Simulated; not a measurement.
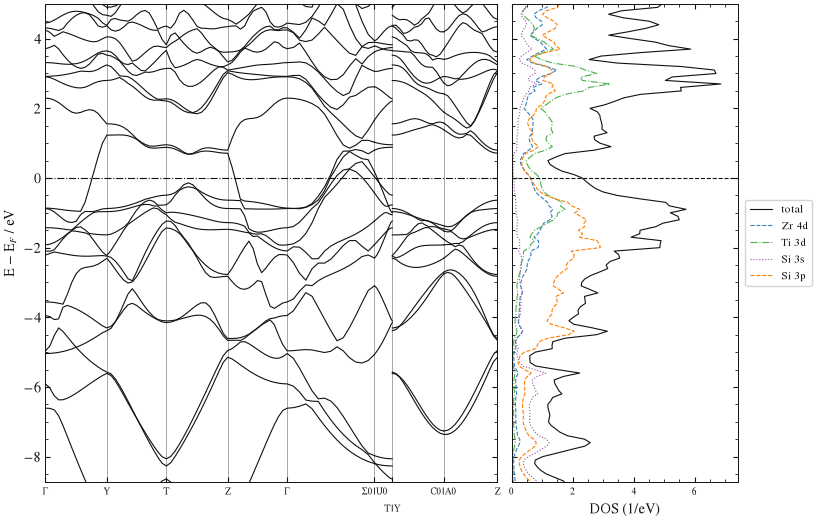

Band structure and density of states. Energies are counted from the Fermi level. The partial curves are projected on Löwdin-orthogonalised atomic shells.

Calculation on ZrTiSi$_{4}$, space group F222, 6 atoms in the cell.

Method: DFT PBE, scalar-relativistic, plane waves, PAW, no spin polarisation, 10×10×10 k mesh, 420 eV cutoff, Gaussian smearing of 0.1 eV.

### Metal, semiconductor or insulator?

A metal: 4 bands cross the Fermi level along this path.

### Which levels at T lie nearest to the Fermi level?

At T the nearest levels lie 0.49 eV below and 0.88 eV above the Fermi level.

The structure is an invented one, so it need not be a known or stable phase.

Time and hardware: the PBE single point behind this took 4.1 min of wall time on one thread of Intel Xeon Platinum 8259CL (Skylake/Cascade Lake). Shared host; development build.
